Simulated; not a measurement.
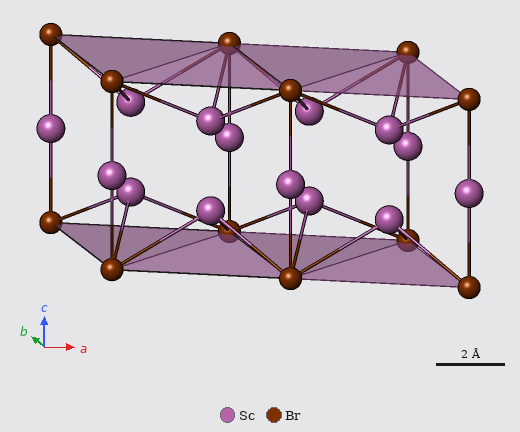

**Figure 1.** The starting structure (polyhedral view of the cell of the calculation, repeated 2 × 1 × 1, seen slightly off an axis; polyhedra are completed across the faces of the cell). An atom can appear more than once, as a periodic image.

## Sc₅Br: geometry relaxation (part 1 of 2)

System: Sc₅Br (P6/mmm, 6 atoms in the cell).
Method: DFT PBE, scalar-relativistic, plane waves, PAW, no spin polarisation.

The structure was made by a generator, so it may or may not be a known phase.

**Input file**
```yaml
crystal:
  lattice:
    - [5.3855975589, 0.0, 0.0]
    - [-2.6927987794, 4.6640643005, 0.0]
    - [0.0, 0.0, 5.8071223408]
  atoms:
    - { symbol: Sc, position: [0.3333333333, 0.6666666667, 0.2615773321] }
    - { symbol: Sc, position: [0.6666666667, 0.3333333333, 0.2615773321] }
    - { symbol: Sc, position: [0.6666666667, 0.3333333333, 0.7384226679] }
    - { symbol: Sc, position: [0.3333333333, 0.6666666667, 0.7384226679] }
    - { symbol: Sc, position: [0.0, 0.0, 0.5] }
    - { symbol: Br, position: [0.0, 0.0, 0.0] }
basis:
  ecutwfc: 420
kpoints:
  mp_grid: { grid: [12, 12, 8] }
hamiltonian:
  xc: pbe
scf:
  occupations: { method: gaussian, width: 0.1 }
output:
  forces: true
  stress: true
  eigenvalues: true
relax:
  adjacent_minimum: "off"
  f_tol: 0.01
  max_steps: 80
  cell: { stress_tol: 0.05 }
```

Hardware: 1 thread of Intel Xeon @ 2.70GHz, 189 GiB of memory available, shared host.

Command:
```bash
dft run input.yaml --threads 1 --pin off --max-ram 2560MiB --backend cpu --events-out ev --progress --plain --runs-dir out
```

**What the program printed**
```
Engine: dft, x86_64-unknown-linux-gnu
Pseudopotentials: kind: paw
Pseudopotential: Sc, paw, valence charge 11, recommended cutoff 420 eV (normal), Sc.paw
Pseudopotential: Br, paw, valence charge 7, recommended cutoff 420 eV (normal), Br.paw
Functional definition: PBE
  parameter kappa = 0.804
  parameter beta = 0.06672455060314922
  exchange = pbe_x(kappa = kappa, mu = beta*pi^2/3)
  correlation = pbe_c(beta = beta)
Crystal: 6 atoms, lattice volume = 145.868 Å³
Basis set: ecut = 420 eV, 2857 PW (Γ), exchange–correlation on 72×72×80 points (8 copies of the dense FFT grid, shifted against one another)
Bands: 38, of which v1, the nominal top of the filled ones, is band 31 counted from 1 (30 counted from 0)
Symmetry: 24 space group operations
Space group: P6/mmm (ITA 191), of the structure as read, at distance tolerance 5.3e-5 Å
k-points: 95 of 1152
Non-local potential: Sc, projectors of the file, l = 0: 3, l = 1: 2, l = 2: 3, l = 3: 1
Non-local potential: Br, projectors of the file, l = 0: 2, l = 1: 2, l = 2: 2
PAW form: soft (Blöchl's): semilocal exchange-correlation on the pseudo side does not see the compensation charge
PAW one-centre angular grid: Sc, 590 points (default); XC on 64 Gauss nodes
PAW one-centre angular grid: Br, 110 points (default); XC on 64 Gauss nodes
Initial density: superposition of atomic densities (neutral atoms: chi_scale 0, normalization atom), corrected by the library's trained network
Initial wavefunctions: pseudopotential atomic-orbital guess
Functional: x = pbe(κ = 0.804, μ = 0.2195149727645171), c = pbe(β = 0.06672455060314922)
SCF iter   1: F=—  HF=-13461.165714 eV  |F-HF|=—  |Δ(HF+E_count)|=         —  Δρ=7.02e-3  dr2=2.46e-1  ethr=1.77e-3  ⟨swp⟩=8.4  Hψ=16812  notcnv=0
preconditioner: auto → Kerker (q_TF=auto, 2.366 Å⁻¹)  [metal: Δε(μ)=0.001 eV  Ē_g=3.166 eV  σ=0.100 eV  W_gap=0.00  n_scr=28 (ndim 8)  ℏωp=13.7 eV  f_vac=0.000  D(μ)=11.73/eV (n_scr^D=144)]
SCF iter   2: F=—  HF=-13461.143462 eV  |F-HF|=—  |Δ(HF+E_count)|=   2.23e-2  Δρ=3.26e-3  dr2=5.69e-2  ethr=3.97e-4  ⟨swp⟩=1.8  Hψ=4588  notcnv=0  defer=7
SCF iter   3: F=—  HF=-13461.136508 eV  |F-HF|=—  |Δ(HF+E_count)|=   6.95e-3  Δρ=8.42e-4  dr2=2.74e-3  ethr=9.17e-5  ⟨swp⟩=2.0  Hψ=4327  notcnv=0  defer=7
SCF iter   4: F=—  HF=-13461.136119 eV  |F-HF|=—  |Δ(HF+E_count)|=   3.89e-4  Δρ=2.72e-4  dr2=3.20e-4  ethr=4.43e-6  ⟨swp⟩=2.0  Hψ=4410  notcnv=0  defer=7
SCF iter   5: F=—  HF=-13461.136092 eV  |F-HF|=—  |Δ(HF+E_count)|=   2.69e-5  Δρ=1.03e-4  dr2=4.29e-5  ethr=5.16e-7  ⟨swp⟩=2.0  Hψ=4585  notcnv=0  defer=7
SCF iter   6: F=—  HF=-13461.136214 eV  |F-HF|=—  |Δ(HF+E_count)|=   1.22e-4  Δρ=3.03e-5  dr2=1.68e-6  ethr=6.93e-8  ⟨swp⟩=2.0  Hψ=4543  notcnv=0  defer=12
SCF iter   7: F=-13461.136214 eV  HF=-13461.136214 eV  |F-HF|=1.47e-8  |Δ(HF+E_count)|=   3.18e-7  Δρ=4.72e-6  dr2=3.87e-8  ethr=1.61e-10  ⟨swp⟩=7.2  Hψ=17573  notcnv=0
SCF 1 converged in 7 iterations: F = -13461.136214 eV  dr2 = 3.87e-8
  greatest PAW one-centre occupation: 0.998 electrons in one spin orbital (limit 2), on the Sc atom at site 3 (counted from 0), in its partial waves of l = 0
relax step   1: F+E_penalty+E_count = -13461.13621383 eV  Δ(F+E_penalty+E_count) = +0.000e0 eV  max|allowed force component| = 3.220e-3 eV/Å  Δτ_max = 0.0000 Å  P = -0.027 GPa  Ω = 145.868 Å³  (7 SCF iters, dr2 threshold 1.00e-7 eV, accepted)
Crystal: 6 atoms, lattice volume = 145.646 Å³
Initial density: handed on by an earlier stage of this run
Initial wavefunctions: those handed on with the density
iter 1 solved again at ethr=2.99e-6 eV; its pass at ethr=3.10e-3 eV (dr2=1.85e-3 eV) is discarded
SCF iter   1: F=—  HF=-13461.137079 eV  |F-HF|=—  |Δ(HF+E_count)|=         —  Δρ=6.12e-4  dr2=1.86e-3  ethr=2.99e-6  ⟨swp⟩=2.0  Hψ=17286  notcnv=0
preconditioner: auto → Kerker (q_TF=auto, 2.366 Å⁻¹)  [metal: Δε(μ)=0.006 eV  Ē_g=3.133 eV  σ=0.100 eV  W_gap=0.03  n_scr=28 (ndim 8)  ℏωp=13.8 eV  f_vac=0.000  D(μ)=11.91/eV (n_scr^D=144)]
SCF iter   2: F=—  HF=-13461.136874 eV  |F-HF|=—  |Δ(HF+E_count)|=   2.05e-4  Δρ=2.69e-4  dr2=3.96e-4  ethr=2.99e-6  ⟨swp⟩=1.1  Hψ=3620  notcnv=0
SCF iter   3: F=—  HF=-13461.136802 eV  |F-HF|=—  |Δ(HF+E_count)|=   7.17e-5  Δρ=5.95e-5  dr2=2.00e-5  ethr=6.39e-7  ⟨swp⟩=2.0  Hψ=4060  notcnv=0
SCF iter   4: F=—  HF=-13461.136920 eV  |F-HF|=—  |Δ(HF+E_count)|=   1.18e-4  Δρ=1.66e-5  dr2=6.89e-7  ethr=3.23e-8  ⟨swp⟩=2.0  Hψ=4697  notcnv=0
iter 5 did not close the SCF: its close was put off for the readings that it lacked (scf_convergence_deferred on its scf_iter line)
SCF iter   5: F=-13461.136920 eV  HF=-13461.136920 eV  |F-HF|=2.63e-8  |Δ(HF+E_count)|=   7.01e-8  Δρ=5.61e-6  dr2=6.26e-8  ethr=1.11e-9  ⟨swp⟩=2.0  Hψ=5471  notcnv=0
SCF iter   6: F=-13461.136920 eV  HF=-13461.136920 eV  |F-HF|=6.62e-10  |Δ(HF+E_count)|=   5.07e-9  Δρ=1.00e-6  dr2=1.89e-9  ethr=1.01e-10  ⟨swp⟩=2.6  Hψ=12552  notcnv=0
SCF 2 converged in 6 iterations: F = -13461.136920 eV  dr2 = 1.89e-9
  greatest PAW one-centre occupation: 0.998 electrons in one spin orbital (limit 2), on the Sc atom at site 2 (counted from 0), in its partial waves of l = 0
relax step   2: F+E_penalty+E_count = -13461.13692008 eV  Δ(F+E_penalty+E_count) = -7.062e-4 eV  max|allowed force component| = 1.564e-2 eV/Å  Δτ_max = 0.0016 Å  P = +0.025 GPa  Ω = 145.646 Å³  energy of the carried Pulay correction = +3.367e-5 eV  (6 SCF iters, dr2 threshold 1.63e-7 eV, accepted)
Crystal: 6 atoms, lattice volume = 145.643 Å³
iter 1 solved again at ethr=5.26e-7 eV; its pass at ethr=3.10e-3 eV (dr2=3.26e-4 eV) is discarded
SCF iter   1: F=—  HF=-13461.137005 eV  |F-HF|=—  |Δ(HF+E_count)|=         —  Δρ=2.75e-4  dr2=3.47e-4  ethr=5.26e-7  ⟨swp⟩=2.1  Hψ=17226  notcnv=0
preconditioner: auto → Kerker (q_TF=auto, 2.366 Å⁻¹)  [metal: Δε(μ)=0.001 eV  Ē_g=3.137 eV  σ=0.100 eV  W_gap=0.00  n_scr=28 (ndim 8)  ℏωp=13.8 eV  f_vac=0.000  D(μ)=11.88/eV (n_scr^D=144)]
SCF iter   2: F=—  HF=-13461.136962 eV  |F-HF|=—  |Δ(HF+E_count)|=   4.26e-5  Δρ=1.51e-4  dr2=1.19e-4  ethr=5.26e-7  ⟨swp⟩=1.0  Hψ=3612  notcnv=0
SCF iter   3: F=—  HF=-13461.136935 eV  |F-HF|=—  |Δ(HF+E_count)|=   2.78e-5  Δρ=2.43e-5  dr2=2.69e-6  ethr=1.92e-7  ⟨swp⟩=2.0  Hψ=4299  notcnv=0
SCF iter   4: F=—  HF=-13461.137049 eV  |F-HF|=—  |Δ(HF+E_count)|=   1.14e-4  Δρ=9.48e-6  dr2=1.95e-7  ethr=4.33e-9  ⟨swp⟩=2.2  Hψ=6662  notcnv=0
iter 5 did not close the SCF: its close was put off for the readings that it lacked (scf_convergence_deferred on its scf_iter line)
SCF iter   5: F=-13461.137049 eV  HF=-13461.137049 eV  |F-HF|=9.19e-9  |Δ(HF+E_count)|=   1.89e-8  Δρ=2.78e-6  dr2=1.83e-8  ethr=3.14e-10  ⟨swp⟩=2.0  Hψ=4504  notcnv=0
SCF iter   6: F=-13461.137049 eV  HF=-13461.137049 eV  |F-HF|=3.82e-10  |Δ(HF+E_count)|=   2.91e-9  Δρ=8.01e-7  dr2=1.05e-9  ethr=2.95e-11  ⟨swp⟩=1.8  Hψ=11878  notcnv=0
SCF 3 converged in 6 iterations: F = -13461.137049 eV  dr2 = 1.05e-9
relax step   3: F+E_penalty+E_count = -13461.13704900 eV  Δ(F+E_penalty+E_count) = -1.289e-4 eV  max|allowed force component| = 3.701e-3 eV/Å  Δτ_max = 0.0017 Å  P = +0.009 GPa  Ω = 145.643 Å³  energy of the carried Pulay correction = +3.460e-5 eV  (6 SCF iters, dr2 threshold 2.62e-8 eV, accepted)
Initial wavefunctions: pseudopotential atomic-orbital guess (no wavefunctions were taken with the density)
iter 1 solved again at ethr=1.21e-7 eV; its pass at ethr=3.10e-3 eV (dr2=7.50e-5 eV) is discarded
SCF iter   1: F=—  HF=-13461.136904 eV  |F-HF|=—  |Δ(HF+E_count)|=         —  Δρ=7.83e-6  dr2=1.22e-8  ethr=1.21e-7  ⟨swp⟩=4.8  Hψ=27158  notcnv=0
eigensolver tolerance schedule: the retry pair's looser diagonalisation over-reported the residual by 6145.53 of it (diagonalisation noise at 0.32 of the residual, at the tolerance the schedule requests for it); recorded, not acted on — ethr = c·dr2/N_el stays at c = 1.0e-1
preconditioner: auto → Kerker (q_TF=auto, 2.366 Å⁻¹)  [metal: Δε(μ)=0.002 eV  Ē_g=3.135 eV  σ=0.100 eV  W_gap=0.01  n_scr=28 (ndim 8)  ℏωp=13.8 eV  f_vac=0.000  D(μ)=11.89/eV (n_scr^D=144)]
SCF iter   2: F=—  HF=-13461.137021 eV  |F-HF|=—  |Δ(HF+E_count)|=   1.17e-4  Δρ=3.79e-6  dr2=2.66e-9  ethr=1.97e-11  ⟨swp⟩=3.7  Hψ=9588  notcnv=0
SCF iter   3: F=—  HF=-13461.137022 eV  |F-HF|=—  |Δ(HF+E_count)|=   4.34e-8  Δρ=1.81e-6  dr2=7.30e-10  ethr=4.29e-12  ⟨swp⟩=2.1  Hψ=4152  notcnv=0
iter 4 did not close the SCF: its close was put off for the readings that it lacked (scf_convergence_deferred on its scf_iter line)
SCF iter   4: F=-13461.137022 eV  HF=-13461.137022 eV  |F-HF|=7.28e-12  |Δ(HF+E_count)|=   1.19e-8  Δρ=1.22e-7  dr2=3.70e-11  ethr=1.18e-12  ⟨swp⟩=2.0  Hψ=4944  notcnv=0
iter 5 did not close the SCF: its close was put off for the readings that it lacked (scf_convergence_deferred on its scf_iter line)
SCF iter   5: F=-13461.137022 eV  HF=-13461.137022 eV  |F-HF|=7.28e-12  |Δ(HF+E_count)|=    0.00e0  Δρ=5.51e-8  dr2=5.97e-12  ethr=1.00e-12  ⟨swp⟩=1.0  Hψ=3610  notcnv=0
iter 6 did not close the SCF: its close was put off for the readings that it lacked (scf_convergence_deferred on its scf_iter line)
SCF iter   6: F=-13461.137022 eV  HF=-13461.137022 eV  |F-HF|=1.82e-12  |Δ(HF+E_count)|=  7.28e-12  Δρ=1.52e-8  dr2=3.07e-13  ethr=1.00e-12  ⟨swp⟩=1.0  Hψ=3610  notcnv=0
iter 7 did not close the SCF: its close was put off for the readings that it lacked (scf_convergence_deferred on its scf_iter line)
SCF iter   7: F=-13461.137022 eV  HF=-13461.137022 eV  |F-HF|=0.00e0  |Δ(HF+E_count)|=  3.64e-12  Δρ=6.37e-9  dr2=4.70e-14  ethr=1.00e-12  ⟨swp⟩=1.0  Hψ=3610  notcnv=0
SCF iter   8: F=-13461.137022 eV  HF=-13461.137022 eV  |F-HF|=0.00e0  |Δ(HF+E_count)|=  3.64e-12  Δρ=2.76e-9  dr2=7.76e-15  ethr=1.00e-12  ⟨swp⟩=2.4  Hψ=8922  notcnv=0
SCF 4 converged in 8 iterations: F = -13461.137022 eV  dr2 = 7.76e-15
relax step   4: F+E_penalty+E_count = -13461.13702152 eV  Δ(F+E_penalty+E_count) = +2.748e-5 eV  max|allowed force component| = 3.705e-3 eV/Å  Δτ_max = 0.0000 Å  P = +0.009 GPa  Ω = 145.643 Å³  stress off target by 1.84e-2 GPa  SCF on the basis re-selected at this cell (its energy is not comparable with the rows above)  (8 SCF iters)
```

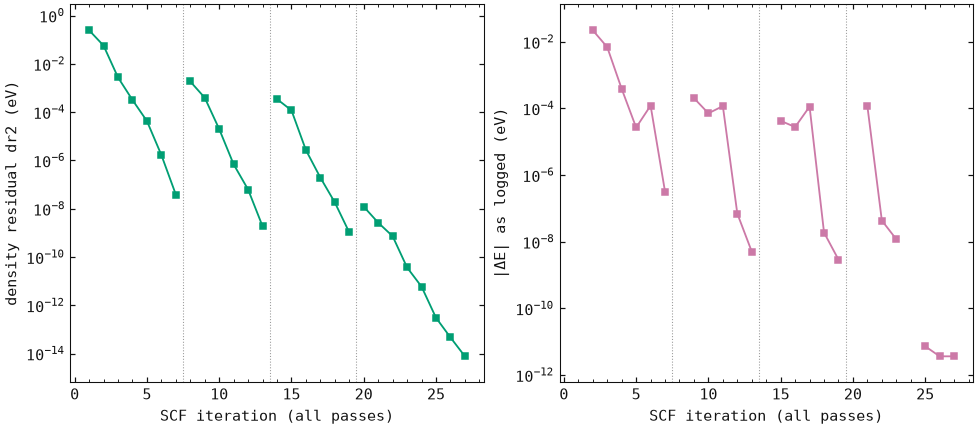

**Figure 2.** Convergence of the self-consistent field: density residual dr2 and size of the energy change against the SCF iteration. The dotted lines part the SCF passes of the relaxation: geometry steps, rejected trials and re-solves on a re-selected basis. The passes take 7, 6, 6 and 8 iterations.

Timing: the PBE cell relaxation behind this (6 atoms in its input) took 1.8 min of wall time on one thread of Intel Xeon at 2.7 GHz. The machine was shared with other jobs. The program was a development build.
